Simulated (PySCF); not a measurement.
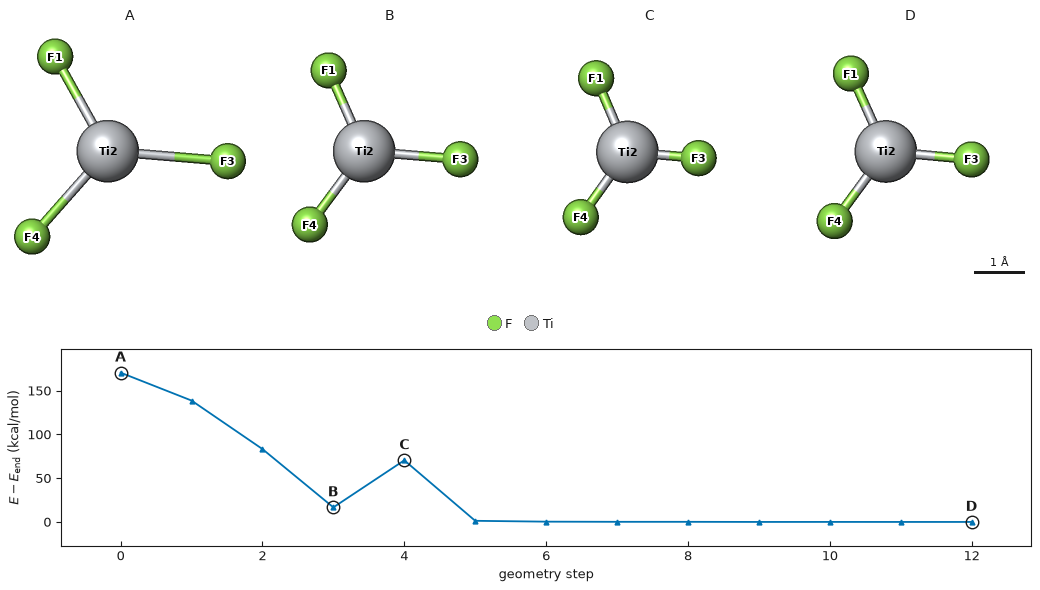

Frames of a relaxation of TiF3 (multiplicity 2), marked on the history of the run. The picture is a ball-and-stick view, seen at a tilt.

The start comes from GFN2-xTB. Its atoms were then displaced at random by about 0.03 Å.

The calculation used PBE0-D3(BJ)/def2-SVP geometry optimisation, gas phase in PySCF 2.14.0, density-fitted response routines. 

### Describe the path.

F3 moves most after the best rigid fit: 0.74 Å. By element the largest moves are F 0.74 Å, Ti 0.29 Å. Some distances before and after: Ti2–F3 2.448 → 1.755 Å, Ti2–F4 2.336 → 1.754 Å, F1–Ti2 2.316 → 1.754 Å. Among the angles between lasting bonds that change: F1–Ti2–F4 105.6° → 119.5°, F3–Ti2–F4 125.8° → 120.5°. After 12 geometry steps the energy has fallen by 170.7 kcal/mol. From step 0 to 3: F3 moves most (0.56 Å), energy −154.0 kcal/mol. From step 3 to 4: F3 moves most (0.44 Å), energy +53.8 kcal/mol. From step 4 to 12: F3 moves most (0.27 Å), energy −70.5 kcal/mol.

Timing: the PBE0-D3(BJ)/def2-SVP geometry optimisation behind this (4 atoms in its input) took 58 s of wall time on one thread of AMD EPYC 9R45, with a peak memory of 0.32 GiB. The host was shared with other jobs.
